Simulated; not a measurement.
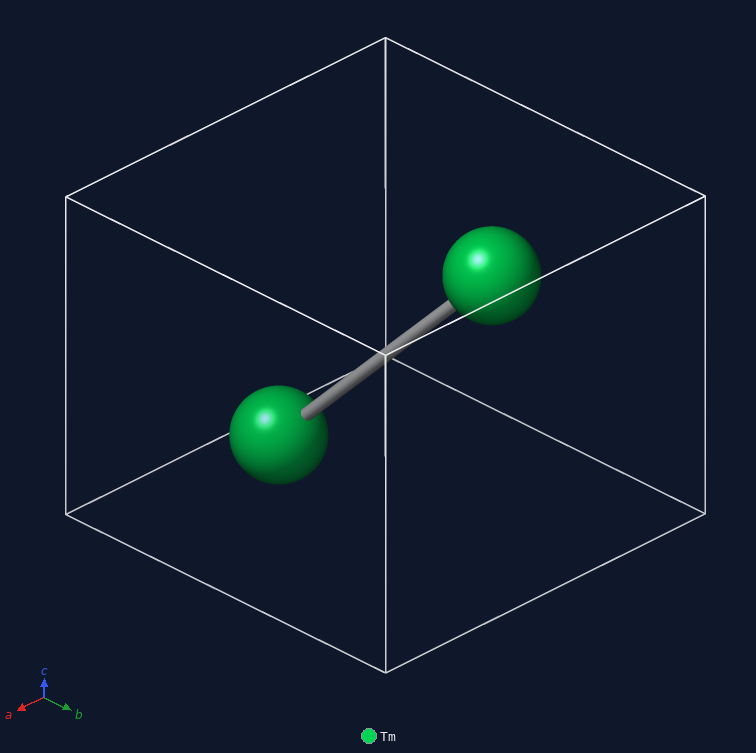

A ball-and-stick picture of a crystal structure, seen along [111]. The lines enclose the unit cell; boundary atoms appear with their images.

Unit-cell dimensions: a = 3.46 Å, b = 3.45 Å, c = 5.84 Å, α = 90.00°, β = 90.00°, γ = 120.04°.

Question: How many atoms make up the cell?

Answer: 2 (thulium), counting shared atoms by their share.

Question: What kind of network do the bonds form?

Answer: The bonds build a three-dimensional framework.

The initial geometry was the standard structure of this element. It was relaxed with DFT PBE+U, scalar-relativistic, plane waves, PAW under a constraint or pressure on the cell, so some stress remains.

At this level of theory the cell isn't at rest (compressed, at 7 GPa), so its distances can differ from those at equilibrium, the more so the softer the solid.

The PBE+U fixed-volume relaxation behind this (2 atoms in its input) took 24 s of wall time on 4 threads (processor not recorded). The program was a development build.
